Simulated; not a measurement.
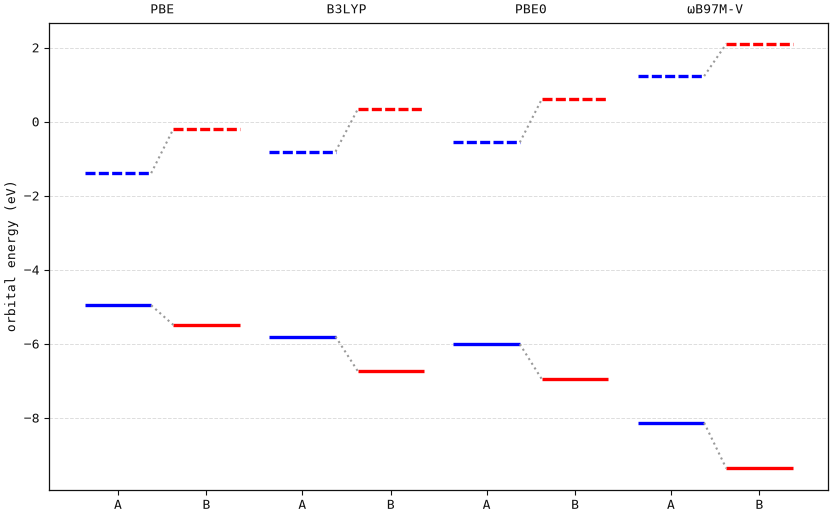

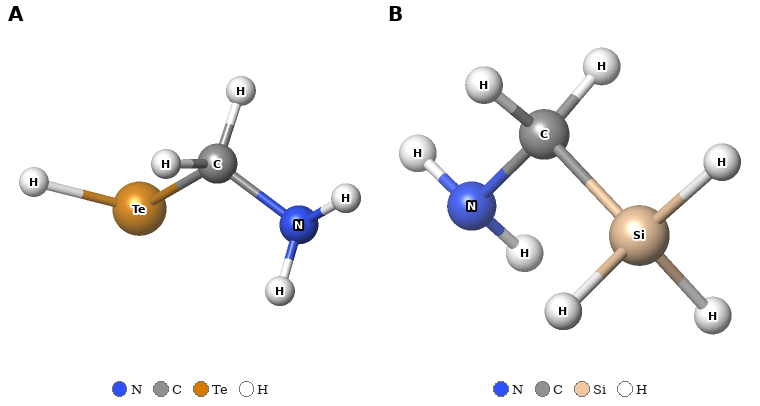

One change: A, CH₅NTe (SMILES NC[TeH]), becomes B, CH₇NSi (SMILES NC[SiH3]). TeH on C is replaced by SiH₃. HOMO (solid) and LUMO (dashed) computed in def2-TZVPP at PBE0-D4/def2-TZVP geometries, both minima by their frequencies, gas phase. Empty levels above zero depend strongly on the basis.

Q: What does the change do to HOMO and LUMO?

A: PBE: the HOMO falls by 0.53 eV, the LUMO rises by 1.19 eV, and the separation goes from 3.57 to 5.29 eV. B3LYP: the HOMO falls by 0.93 eV, the LUMO rises by 1.14 eV, and the separation goes from 5.00 to 7.06 eV. PBE0: the HOMO falls by 0.95 eV, the LUMO rises by 1.17 eV, and the separation goes from 5.45 to 7.58 eV. ωB97M-V: the HOMO falls by 1.23 eV, the LUMO rises by 0.87 eV, and the separation goes from 9.36 to 11.46 eV.

Q: Do the functionals agree on the effect?

A: They agree on the direction for both levels; the HOMO shift lies between −1.23 and −0.53 eV and the LUMO shift between 0.87 and 1.19 eV, while the separations themselves differ by up to 6.2 eV between functionals.

Known limits of this run: core potentials past krypton; spin-orbit coupling is left out, and with Te it can shift these values.
